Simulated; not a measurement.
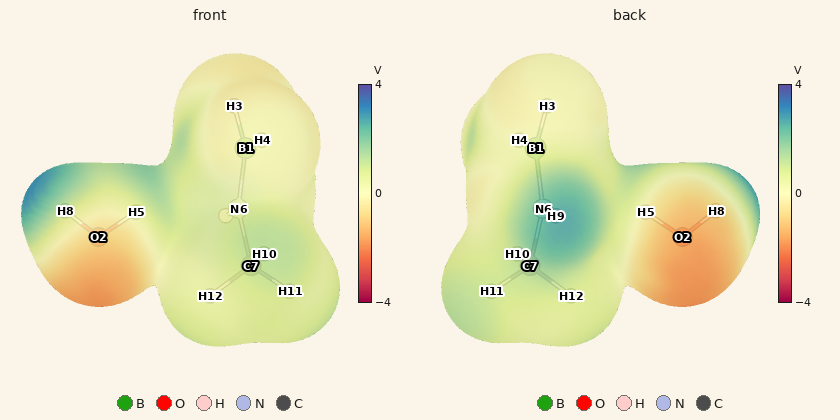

Figure 1: CH6BN···H2O. The molecular electrostatic potential painted on the density surface at 0.004 e/bohr³, seen from the front and from behind; the colour scale runs from red (negative) to blue (positive).

The product side of a reaction path; geometry: PBE0-D4/def2-TZVP.

Method: RKS PBE0-D4/def2-TZVPP.

| atom | x (Å) | y (Å) | z (Å) |
| --- | --- | --- | --- |
| B | -0.1079 | -1.5047 | 0.6251 |
| O | 1.6930 | 1.7092 | 0.4206 |
| H | 0.8075 | -2.2662 | 0.7461 |
| H | -1.0149 | -1.4601 | 1.4059 |
| H | 1.2251 | 0.8740 | 0.5343 |
| N | -0.1034 | -0.6257 | -0.4463 |
| C | -1.1285 | 0.3405 | -0.7863 |
| H | 2.1919 | 1.8341 | 1.2301 |
| H | 0.6442 | -0.6763 | -1.1231 |
| H | -1.8888 | 0.3374 | -0.0058 |
| H | -1.6075 | 0.0901 | -1.7370 |
| H | -0.7107 | 1.3475 | -0.8637 |

**Which sites attract a positive test charge, and which a negative one?**

A positive charge is drawn to the negative regions and a negative charge to the positive ones. The most negative region (about −1.9 V) lies over O2, the most positive (about +3.0 V) over H8. O2 is a likely acceptor of a hydrogen bond.

The PBE0-D4/def2-TZVPP run behind this (12 atoms in its input) took 1.7 s of wall time on 4 threads of Arm Neoverse V2. Launch command: `dft run in.yaml --threads 4 --pin off --events-out ev --progress --plain --max-ram 9574MiB`. The host was shared, and the program was a development build.
